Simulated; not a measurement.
# Filling a hard-walled sphere of radius 10.1 bohr*, 33 to 38 electrons, part 2 of 2

a radial solver, non-relativistic spin-polarised Kohn-Sham, exchange-only LDA, spherically averaged shells. Earlier steps stand in the parts before.

### 6 N = 37

Trying: add 1i up. The run's settings:

```ini
kind = hard wall
xc = LDAX
radius = 10.1  # bohr
z = 0  # e
electrons = 37
background = 0  # e
configuration = 1s(up 1, down 0) 1p(up 3, down 0) 1d(up 5, down 0) 1f(up 7, down 0) 1g(up 9, down 0) 1h(up 11, down 0) 1i(up 1, down 0)
```

Results of the run (chosen fields of its result record, rounded):

```text
{
  "status": "converged",
  "energy_total [hartree]": 85.882333,
  "energy_kinetic [hartree]": 14.54012,
  "energy_external [hartree]": 0.0,
  "energy_hartree [hartree]": 79.51253,
  "energy_xc [hartree]": -8.170312,
  "energy_background [hartree]": 0.0,
  "orbitals [level, occupation, hartree, mean radius in bohr]": [
    ["1s up", 1, 4.25186, 7.99369],
    ["1p up", 3, 4.26843, 8.0229],
    ["1d up", 5, 4.30105, 8.06902],
    ["1f up", 7, 4.34907, 8.12327],
    ["1g up", 9, 4.41189, 8.18044],
    ["1h up", 11, 4.48897, 8.23764],
    ["1i up", 1, 4.57986, 8.29338]
  ],
  "r2_mean [bohr^2]": 67.34352,
  "mag [bohr magneton]": 37,
  "err": 1.7e-09
}
```

Trying: add 2s up. Changed: configuration = 1s(up 1, down 0) 1p(up 3, down 0) 1d(up 5, down 0) 2s(up 1, down 0) 1f(up 7, down 0) 1g(up 9, down 0) 1h(up 11, down 0).

Result:

```text
{
  "status": "converged",
  "energy_total [hartree]": 85.8940021,
  "energy_kinetic [hartree]": 14.25215,
  "energy_external [hartree]": 0.0,
  "energy_hartree [hartree]": 79.68111,
  "energy_xc [hartree]": -8.03926,
  "energy_background [hartree]": 0.0,
  "orbitals [level, occupation, hartree, mean radius in bohr]": [
    ["1s up", 1, 4.25836, 8.02326],
    ["1p up", 3, 4.27477, 8.0504],
    ["1d up", 5, 4.30711, 8.09328],
    ["2s up", 1, 4.60537, 4.75306],
    ["1f up", 7, 4.35478, 8.14403],
    ["1g up", 9, 4.41723, 8.19791],
    ["1h up", 11, 4.49393, 8.25224]
  ],
  "r2_mean [bohr^2]": 66.46615,
  "mag [bohr magneton]": 37,
  "err": 2.9e-11
}
```

Trying: add 2p up. Changed: configuration = 1s(up 1, down 0) 1p(up 3, down 0) 1d(up 5, down 0) 1f(up 7, down 0) 2p(up 1, down 0) 1g(up 9, down 0) 1h(up 11, down 0).

Result:

```text
{
  "status": "converged",
  "energy_total [hartree]": 85.9548863,
  "energy_kinetic [hartree]": 14.33894,
  "energy_external [hartree]": 0.0,
  "energy_hartree [hartree]": 79.66597,
  "energy_xc [hartree]": -8.05002,
  "energy_background [hartree]": 0.0,
  "orbitals [level, occupation, hartree, mean radius in bohr]": [
    ["1s up", 1, 4.25776, 8.01621],
    ["1p up", 3, 4.27421, 8.04427],
    ["1d up", 5, 4.30662, 8.08843],
    ["1f up", 7, 4.35437, 8.14037],
    ["2p up", 1, 4.66119, 5.49453],
    ["1g up", 9, 4.41689, 8.19522],
    ["1h up", 11, 4.49366, 8.25028]
  ],
  "r2_mean [bohr^2]": 66.60819,
  "mag [bohr magneton]": 37,
  "err": 7.9e-11
}
```

Trying: move 1i up to 2s up: the same state as a run above.

| candidate | configuration | above the lowest (hartree*) |
| --- | --- | --- |
| add 1i up | 1s(up 1, down 0) 1p(up 3, down 0) 1d(up 5, down 0) 1f(up 7, down 0) 1g(up 9, down 0) 1h(up 11, down 0) 1i(up 1, down 0) | lowest |
| add 2s up | 1s(up 1, down 0) 1p(up 3, down 0) 1d(up 5, down 0) 2s(up 1, down 0) 1f(up 7, down 0) 1g(up 9, down 0) 1h(up 11, down 0) | 0.0117 |
| add 2p up | 1s(up 1, down 0) 1p(up 3, down 0) 1d(up 5, down 0) 1f(up 7, down 0) 2p(up 1, down 0) 1g(up 9, down 0) 1h(up 11, down 0) | 0.0726 |
| move 1i up to 2s up | 1s(up 1, down 0) 1p(up 3, down 0) 1d(up 5, down 0) 2s(up 1, down 0) 1f(up 7, down 0) 1g(up 9, down 0) 1h(up 11, down 0) | 0.0117 |

The series goes on from 1s(up 1, down 0) 1p(up 3, down 0) 1d(up 5, down 0) 1f(up 7, down 0) 1g(up 9, down 0) 1h(up 11, down 0) 1i(up 1, down 0).

### 7 Electron number 38

Trying: add 1i up. The run's settings:

```ini
kind = hard wall
xc = LDAX
radius = 10.1  # bohr
z = 0  # e
electrons = 38
background = 0  # e
configuration = 1s(up 1, down 0) 1p(up 3, down 0) 1d(up 5, down 0) 1f(up 7, down 0) 1g(up 9, down 0) 1h(up 11, down 0) 1i(up 2, down 0)
```

Results of the run (chosen fields of its result record, rounded):

```text
{
  "status": "converged",
  "energy_total [hartree]": 90.5170686,
  "energy_kinetic [hartree]": 15.24371,
  "energy_external [hartree]": 0.0,
  "energy_hartree [hartree]": 83.74919,
  "energy_xc [hartree]": -8.475827,
  "energy_background [hartree]": 0.0,
  "orbitals [level, occupation, hartree, mean radius in bohr]": [
    ["1s up", 1, 4.36267, 8.00943],
    ["1p up", 3, 4.37916, 8.03765],
    ["1d up", 5, 4.41163, 8.08243],
    ["1f up", 7, 4.45947, 8.13534],
    ["1g up", 9, 4.52209, 8.19127],
    ["1h up", 11, 4.59894, 8.24738],
    ["1i up", 2, 4.6896, 8.30215]
  ],
  "r2_mean [bohr^2]": 67.57739,
  "mag [bohr magneton]": 38,
  "err": 1.2e-09
}
```

Trying: add 2s up. Changed: configuration = 1s(up 1, down 0) 1p(up 3, down 0) 1d(up 5, down 0) 2s(up 1, down 0) 1f(up 7, down 0) 1g(up 9, down 0) 1h(up 11, down 0) 1i(up 1, down 0).

Result:

```text
{
  "status": "converged",
  "energy_total [hartree]": 90.5333122,
  "energy_kinetic [hartree]": 14.95643,
  "energy_external [hartree]": 0.0,
  "energy_hartree [hartree]": 83.91915,
  "energy_xc [hartree]": -8.342275,
  "energy_background [hartree]": 0.0,
  "orbitals [level, occupation, hartree, mean radius in bohr]": [
    ["1s up", 1, 4.36908, 8.03824],
    ["1p up", 3, 4.38541, 8.06448],
    ["1d up", 5, 4.41762, 8.10617],
    ["2s up", 1, 4.7196, 4.75776],
    ["1f up", 7, 4.46512, 8.15569],
    ["1g up", 9, 4.52737, 8.20844],
    ["1h up", 11, 4.60385, 8.26175],
    ["1i up", 1, 4.69415, 8.31415]
  ],
  "r2_mean [bohr^2]": 66.72008,
  "mag [bohr magneton]": 38,
  "err": 3.1e-11
}
```

Trying: add 2p up. Changed: configuration = 1s(up 1, down 0) 1p(up 3, down 0) 1d(up 5, down 0) 1f(up 7, down 0) 2p(up 1, down 0) 1g(up 9, down 0) 1h(up 11, down 0) 1i(up 1, down 0).

Result:

```text
{
  "status": "converged",
  "energy_total [hartree]": 90.5939714,
  "energy_kinetic [hartree]": 15.04301,
  "energy_external [hartree]": 0.0,
  "energy_hartree [hartree]": 83.90409,
  "energy_xc [hartree]": -8.353128,
  "energy_background [hartree]": 0.0,
  "orbitals [level, occupation, hartree, mean radius in bohr]": [
    ["1s up", 1, 4.3685, 8.03141],
    ["1p up", 3, 4.38487, 8.05853],
    ["1d up", 5, 4.41714, 8.10145],
    ["1f up", 7, 4.46472, 8.15213],
    ["2p up", 1, 4.7752, 5.49808],
    ["1g up", 9, 4.52703, 8.20581],
    ["1h up", 11, 4.60358, 8.25983],
    ["1i up", 1, 4.69393, 8.31276]
  ],
  "r2_mean [bohr^2]": 66.85874,
  "mag [bohr magneton]": 38,
  "err": 8.4e-11
}
```

Trying: move 1i up to 2s up: the same state as a run above.

| candidate | configuration | above the lowest (hartree*) |
| --- | --- | --- |
| add 1i up | 1s(up 1, down 0) 1p(up 3, down 0) 1d(up 5, down 0) 1f(up 7, down 0) 1g(up 9, down 0) 1h(up 11, down 0) 1i(up 2, down 0) | lowest |
| add 2s up | 1s(up 1, down 0) 1p(up 3, down 0) 1d(up 5, down 0) 2s(up 1, down 0) 1f(up 7, down 0) 1g(up 9, down 0) 1h(up 11, down 0) 1i(up 1, down 0) | 0.0162 |
| add 2p up | 1s(up 1, down 0) 1p(up 3, down 0) 1d(up 5, down 0) 1f(up 7, down 0) 2p(up 1, down 0) 1g(up 9, down 0) 1h(up 11, down 0) 1i(up 1, down 0) | 0.0769 |
| move 1i up to 2s up | 1s(up 1, down 0) 1p(up 3, down 0) 1d(up 5, down 0) 2s(up 1, down 0) 1f(up 7, down 0) 1g(up 9, down 0) 1h(up 11, down 0) 1i(up 1, down 0) | 0.0162 |

The series goes on from 1s(up 1, down 0) 1p(up 3, down 0) 1d(up 5, down 0) 1f(up 7, down 0) 1g(up 9, down 0) 1h(up 11, down 0) 1i(up 2, down 0).

### 8 Collected

| N | configuration | unpaired | chemical potential (hartree*) | addition energy (hartree*) | rms radius (bohr*) |
| --- | --- | --- | --- | --- | --- |
| 33 | 1s(up 1, down 0) 1p(up 3, down 0) 1d(up 5, down 0) 1f(up 7, down 0) 1g(up 9, down 0) 1h(up 8, down 0) | 33 | 3.993 | 0.110 | 8.15 |
| 34 | 1s(up 1, down 0) 1p(up 3, down 0) 1d(up 5, down 0) 1f(up 7, down 0) 1g(up 9, down 0) 1h(up 9, down 0) | 34 | 4.103 | 0.110 | 8.16 |
| 35 | 1s(up 1, down 0) 1p(up 3, down 0) 1d(up 5, down 0) 1f(up 7, down 0) 1g(up 9, down 0) 1h(up 10, down 0) | 35 | 4.213 | 0.110 | 8.18 |
| 36 | 1s(up 1, down 0) 1p(up 3, down 0) 1d(up 5, down 0) 1f(up 7, down 0) 1g(up 9, down 0) 1h(up 11, down 0) | 36 | 4.324 | 0.201 | 8.19 |
| 37 | 1s(up 1, down 0) 1p(up 3, down 0) 1d(up 5, down 0) 1f(up 7, down 0) 1g(up 9, down 0) 1h(up 11, down 0) 1i(up 1, down 0) | 37 | 4.525 | 0.110 | 8.21 |
| 38 | 1s(up 1, down 0) 1p(up 3, down 0) 1d(up 5, down 0) 1f(up 7, down 0) 1g(up 9, down 0) 1h(up 11, down 0) 1i(up 2, down 0) | 38 | 4.635 | - | 8.22 |

Chemical potential E(N) - E(N-1); addition energy E(N+1) + E(N-1) - 2E(N).

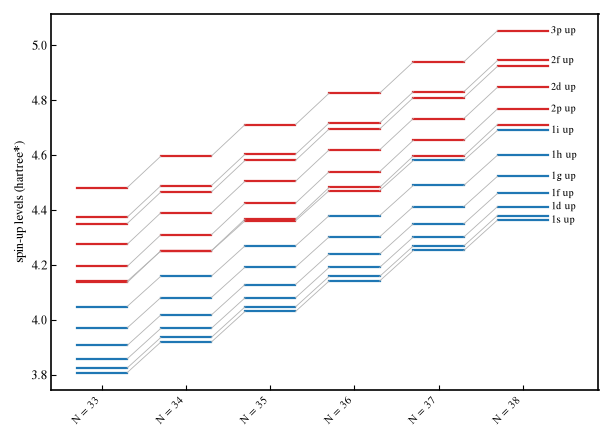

Spin-up levels of the kept configurations; wholly or partly filled blue, empty red.

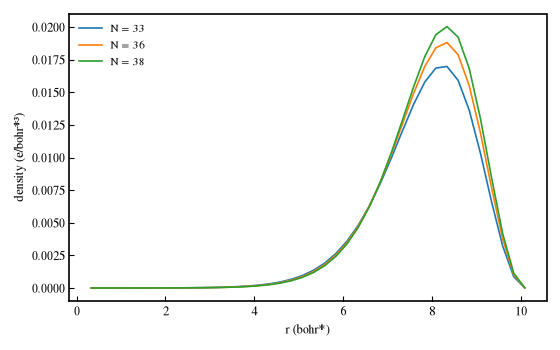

Electron densities along the radius.

### 9 What came out

The summary covers parts 1 to 2.

```
               quantity                                                                                                                    value
     closed shells at N                                                                                                       none in this range
largest addition energy                                                                               0.201 hartree* at N = 36 (of N = 33 to 37)
most unpaired electrons                                                                                                             38 at N = 38
configuration at N = 38  1s(up 1, down 0) 1p(up 3, down 0) 1d(up 5, down 0) 1f(up 7, down 0) 1g(up 9, down 0) 1h(up 11, down 0) 1i(up 2, down 0)
```

In words: No closed-shell configuration falls in this range; the second difference peaks at N = 36, where a shell is half full. The largest moment in range is 38 (N = 38); with nearly all spins parallel the search has probably kept its polarised start and missed a lower state. Spherical averaging forbids deformation, and the greedy search can miss a lower configuration.
